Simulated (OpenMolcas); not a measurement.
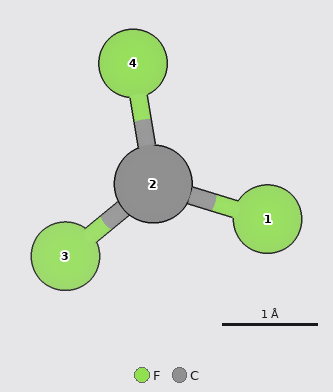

The structure as given in the input (ball-and-stick view, seen on its broad side; atoms are numbered from 1 in the order of the input).

**Excited-state calculation of CF3 (part 1 of 2)**

CF3, multiplicity 2, SMILES F[C](F)F, computed with CASSCF/ANO-XS-VDZP, DKH2 (OpenMolcas 26.06).

The geometry comes from this level: PBE0-D4/def2-TZVP.

### Output
```
--- Start Module: gateway ---

                                              &GATEWAY

                       available to each process: 1.9 GB of memory, 1 thread

++    Symmetry information:
      ---------------------

                    Character Table for C1

                             E
                    a        1  x, y, xy, Rz, z, xz, Ry, yz, Rx, I
--

++    Basis set information:
      ----------------------

      Basis set label: F.ANO-XS...3S2P1D.

      Electronic valence basis set:
      ------------------
      Associated Effective Charge   9.000000 au
      Associated Actual Charge      9.000000 au
      Nuclear Model: Finite nucleus - Gaussian distribution
        Gaussian exponent, Xi/bohr**(-2):  5.35469E+08

      Shell  nPrim  nBasis  Cartesian Spherical Contaminant
         s       8       3        X
         p       4       2        X
         d       1       1                 X

      Basis set label: C.ANO-XS...3S2P1D.

      Electronic valence basis set:
      ------------------
      Associated Effective Charge   6.000000 au
      Associated Actual Charge      6.000000 au
      Nuclear Model: Finite nucleus - Gaussian distribution
        Gaussian exponent, Xi/bohr**(-2):  6.80775E+08

      Shell  nPrim  nBasis  Cartesian Spherical Contaminant
         s       8       3        X
         p       4       2        X
         d       1       1                 X

      Basis set label: F.ANO-XS...3S2P1D.

      Electronic valence basis set:
      ------------------
      Associated Effective Charge   9.000000 au
      Associated Actual Charge      9.000000 au
      Nuclear Model: Finite nucleus - Gaussian distribution
        Gaussian exponent, Xi/bohr**(-2):  5.35469E+08

      Shell  nPrim  nBasis  Cartesian Spherical Contaminant
         s       8       3        X
         p       4       2        X
         d       1       1                 X
--

++    Molecular structure info:
      -------------------------

                    ************************************************
                    **** Cartesian Coordinates / bohr, angstrom ****
                    ************************************************

     Center  Label                x              y              z                     x              y              z
        1      F1              -2.319639       0.047054       0.501533             -1.227500       0.024900       0.265400
        2      C2              -0.074644      -0.112439      -0.541784             -0.039500      -0.059500      -0.286700
        3      F3               1.245141      -1.974575       0.429535              0.658900      -1.044900       0.227300
        4      F4               1.149142       2.039959      -0.389095              0.608100       1.079500      -0.205900

                    ***************************************
                    *    InterNuclear Distances / bohr    *
                    ***************************************

               1 F1            2 C2            3 F3            4 F4
    1 F1       0.000000
    2 C2       2.480716        0.000000
    3 F3       4.098758        2.480493        0.000000
    4 F4       4.098455        2.480682        4.098275        0.000000

                    *******************************************
                    *    InterNuclear Distances / angstrom    *
                    *******************************************

               1 F1            2 C2            3 F3            4 F4
    1 F1       0.000000
    2 C2       1.312738        0.000000
    3 F3       2.168969        1.312620        0.000000
    4 F4       2.168809        1.312721        2.168713        0.000000

                    **************************************
                    *    Valence Bond Angles / degree    *
                    **************************************
                          Atom centers                 Phi
                      1 F1       2 C2       3 F3       111.41
                      1 F1       2 C2       4 F4       111.39
                      3 F3       2 C2       4 F4       111.39
--

            Nuclear Potential Energy            124.59602650 au

--- Stop Module: gateway /rc=_RC_ALL_IS_WELL_ ---

--- Start Module: seward ---

                                              &SEWARD

                       available to each process: 1.9 GB of memory, 1 thread

               SEWARD will generate:
                  Multipole Moment integrals up to order  2
                  Kinetic Energy integrals
                  Nuclear Attraction integrals (finite nuclei - Gaussian type)
                  One-Electron Hamiltonian integrals
                  Velocity integrals
                  Relativistic Douglas-Kroll-Hess integrals:
                    - Parametrization         : EXP
                    - DKH order of Hamiltonian: 2
                    - DKH order of Properties : 0
                         - multipole moment operators
                         - electric potential operators
                         - contact operators
                  Orbital angular momentum around (  0.0076   0.0114   0.0550 )
                  Velocity quadrupole around (  0.0076   0.0114   0.0550 )
                  RI decomposed two-electron repulsion integrals stored Cholesky style
                   - acCD auxiliary basis
                   - CD Threshold:   1.00E-04

                   Integrals are discarded if absolute value <: 1.00E-14
                   Integral cutoff threshold is set to       <: 1.00E-16

            Nuclear Potential Energy            124.59602650 au

      Basis set specifications :
      Symmetry species         a
      Basis functions           56

--- Stop Module: seward /rc=_RC_ALL_IS_WELL_ ---

--- Start Module: rasscf ---

                                              &RASSCF

                       available to each process: 1.9 GB of memory, 1 thread

      Header of the ONEINT file:
      --------------------------

      OrdInt status: non-squared

      Cartesian coordinates in angstrom:
      -----------------------------------------------------
      No.  Label        X            Y            Z
      -----------------------------------------------------
       1   F1        -1.22750000   0.02490000   0.26540000
       2   C2        -0.03950000  -0.05950000  -0.28670000
       3   F3         0.65890000  -1.04490000   0.22730000
       4   F4         0.60810000   1.07950000  -0.20590000
      -----------------------------------------------------
      Nuclear repulsion energy =  124.59602650

++    Wave function specifications:
      -----------------------------

      Number of closed shell electrons          28
      Number of electrons in active shells       5
      Max number of holes in RAS1 space          0
      Max nr of electrons in RAS3 space          0
      Number of inactive orbitals               14
      Number of active orbitals                  5
      Number of secondary orbitals              37
      Spin quantum number                      0.5
      State symmetry                             1
--

++    Orbital specifications:
      -----------------------

      Symmetry species                           1
                                                 a
      Frozen orbitals                            0
      Inactive orbitals                         14
      Active orbitals                            5
      RAS1 orbitals                              0
      RAS2 orbitals                              5
      RAS3 orbitals                              0
      Secondary orbitals                        37
      Deleted orbitals                           0
      Number of basis functions                 56
--

++    CI expansion specifications:
      ----------------------------

      Number of CSFs                            75
      Number of determinants                   100
      Number of root(s) required                 3
      Root chosen for geometry opt.              3
      CI roots used                              1     2     3
      weights                                0.333 0.333 0.333
      highest root included in the CI            3
      max. size of the explicit Hamiltonian     75
--

++    Optimization specifications:
      ----------------------------

      RASSCF algorithm: LK RI/DF
      Maximum number of macro iterations       200
      Maximum number of SX iterations          100
      Threshold for RASSCF energy            1.000E-08
      Threshold for max MO rotation          1.000E-01
      Threshold for max BLB element          1.000E-04
      Level shift parameter                  5.000E-01
      Make Quasi-Newton update
--

      The MO-coefficients are taken from the file:
      step1.RasOrb
      Title: RASSCF canonical orbitals for CASPT2

      Total molecular charge    0.00

      ************************************************************************************************************************
      *                                            Wave function control section                                             *
      ************************************************************************************************************************

                                         RASSCF iterations: Energy and convergence statistics
                                         ----------------------------------------------------

          iter iter root      energy       change     param      element    value   shift minimum  type update hh:mm:ss
 Nr of preliminary CI iterations:   1
        1   1   49    0  -336.08685684    0.00E+00   1.82E-01*  17  36 1 -1.51E-01*  0.28   0.00    SX    NO    0:00:00
        2   1    8    0  -336.13023864   -4.34E-02*  9.86E-02    8  24 1  2.68E-02*  0.30   0.00    SX    NO    0:00:00
        3   1    7    0  -336.13531335   -5.07E-03* -4.59E-02   17  21 1 -1.26E-02*  0.29   0.00    SX    NO    0:00:00
        4   1    7    0  -336.13639283   -1.08E-03*  4.18E-02   11  20 1 -4.36E-03*  0.29   0.00    SX    NO    0:00:00
        5   1    7    0  -336.13689905   -5.06E-04*  1.36E-01*  17  20 1 -2.74E-03*  0.29   2.50    QN   YES    0:00:00
        6   1    8    0  -336.13797060   -1.07E-03*  2.03E-01*  13  29 1 -5.06E-03*  0.29   1.97    QN   YES    0:00:00
        7   1   10    0  -336.13900835   -1.04E-03*  1.42E-01*  13  29 1 -8.28E-03*  0.30   1.36    QN   YES    0:00:00
        8   1   10    0  -336.13973889   -7.31E-04*  1.80E-01*  11  20 1  8.88E-03*  0.30   2.22    QN   YES    0:00:00
        9   1   10    0  -336.14096356   -1.22E-03*  1.76E-01*  17  20 1  8.22E-03*  0.31   2.17    QN   YES    0:00:00
       10   1   10    0  -336.14249686   -1.53E-03*  1.24E-01*  17  20 1  8.38E-03*  0.32   2.06    QN   YES    0:00:00
       11   1   10    0  -336.14415952   -1.66E-03* -8.53E-02   17  20 1  6.59E-03*  0.33   2.05    QN   YES    0:00:00
       12   1   10    0  -336.14591547   -1.76E-03* -9.51E-02    9  19 1  6.35E-03*  0.34   1.98    QN   YES    0:00:00
       13   1   11    0  -336.14784253   -1.93E-03*  9.87E-02   11  20 1 -9.52E-03*  0.35   1.91    QN   YES    0:00:00
       14   1   14    0  -336.15017213   -2.33E-03*  1.34E-01*  11  20 1 -1.25E-02*  0.37   1.79    QN   YES    0:00:00
       15   1   12    0  -336.15296895   -2.80E-03*  1.73E-01*  11  20 1 -1.40E-02*  0.39   1.68    QN   YES    0:00:00
       16   1   10    0  -336.15608812   -3.12E-03*  1.66E-01*  17  20 1 -1.86E-02*  0.40   1.55    QN   YES    0:00:00
       17   1   26    0  -336.15958297   -3.49E-03*  1.15E-01*  17  20 1 -2.14E-02*  0.40   1.75    QN   YES    0:00:00
       18   1   10    0  -336.16470826   -5.13E-03*  8.01E-02   17  20 1 -1.91E-02*  0.41   2.23    QN   YES    0:00:00
       19   1   10    0  -336.16995717   -5.25E-03*  4.85E-02   17  20 1 -1.09E-02*  0.41   1.82    LS   YES    0:00:00
       20   1   10    0  -336.17126656   -1.31E-03*  6.67E-02   12  28 1  1.01E-02*  0.41   1.38    QN   YES    0:00:00
       21   1   10    0  -336.17252980   -1.26E-03* -5.79E-02   12  28 1  9.06E-03*  0.41   1.78    QN   YES    0:00:00
       22   1   10    0  -336.17412534   -1.60E-03* -4.57E-02   10  18 1 -6.64E-03*  0.40   1.03    QN   YES    0:00:00
       23   1   10    0  -336.17510808   -9.83E-04*  5.81E-02   17  20 1  5.16E-03*  0.40   1.69    QN   YES    0:00:00
       24   1   10    0  -336.17602601   -9.18E-04* -6.10E-02   17  24 1  4.75E-03*  0.39   1.63    QN   YES    0:00:00
       25   1   10    0  -336.17667727   -6.51E-04* -4.47E-02   15  20 1  4.26E-03*  0.38   1.42    QN   YES    0:00:00
       26   1   10    0  -336.17710981   -4.33E-04*  4.36E-02   10  18 1  4.43E-03*  0.37   1.57    QN   YES    0:00:00
       27   1   10    0  -336.17740217   -2.92E-04*  2.39E-02   10  18 1  3.02E-03*  0.37   1.66    QN   YES    0:00:00
       28   1   10    0  -336.17759250   -1.90E-04* -2.96E-02   15  20 1 -1.29E-03*  0.37   1.41    QN   YES    0:00:00
       29   1   10    0  -336.17771038   -1.18E-04*  2.67E-02   12  28 1  1.72E-03*  0.37   1.56    QN   YES    0:00:00
       30   1   10    0  -336.17784587   -1.35E-04*  3.12E-02   10  18 1 -3.08E-03*  0.37   1.93    QN   YES    0:00:00
       31   1    9    0  -336.17798036   -1.34E-04* -2.40E-02   10  18 1 -3.13E-03*  0.37   1.76    QN   YES    0:00:00
       32   1    9    0  -336.17805930   -7.89E-05* -1.26E-02   10  18 1 -1.69E-03*  0.38   1.42    QN   YES    0:00:00
       33   1    8    0  -336.17808149   -2.22E-05*  3.22E-03   10  18 1 -6.03E-04*  0.38   1.23    QN   YES    0:00:00
       34   1    8    0  -336.17808599   -4.50E-06* -1.07E-03   13  18 1 -2.53E-04*  0.38   1.09    QN   YES    0:00:00
       35   1    7    0  -336.17808685   -8.60E-07* -5.41E-04   17  22 1  1.06E-04*  0.38   1.30    QN   YES    0:00:00
       36   1    7    0  -336.17808713   -2.79E-07*  5.95E-04   10  16 1 -5.45E-05   0.38   1.65    QN   YES    0:00:00
       37   1    7    0  -336.17808735   -2.15E-07*  8.77E-04   13  18 1  7.40E-05   0.38   1.86    QN   YES    0:00:00
       38   1    7    0  -336.17808756   -2.18E-07*  1.08E-03   17  22 1 -9.71E-05   0.38   1.85    QN   YES    0:00:00
       39   1    7    0  -336.17808775   -1.83E-07* -7.86E-04   17  22 1 -9.44E-05   0.38   1.59    QN   YES    0:00:00
       40   1    7    0  -336.17808783   -8.68E-08* -2.99E-04   17  20 1 -5.19E-05   0.38   1.42    QN   YES    0:00:00
       41   1    6    0  -336.17808786   -2.33E-08*  6.80E-05   17  20 1 -2.84E-05   0.38   1.32    QN   YES    0:00:00
       42   1    5    0  -336.17808786   -4.43E-09   3.18E-05   17  20 1 -1.22E-05   0.38   1.36    QN   YES    0:00:00
```

Cost: a run of the OpenMolcas calculation behind this (4 atoms in its input) took 5.1 s (wall time) on one thread of Arm Neoverse V2. The command was `pymolcas step2.inp > step2.log`. The host was shared with other jobs, which can slow a run.
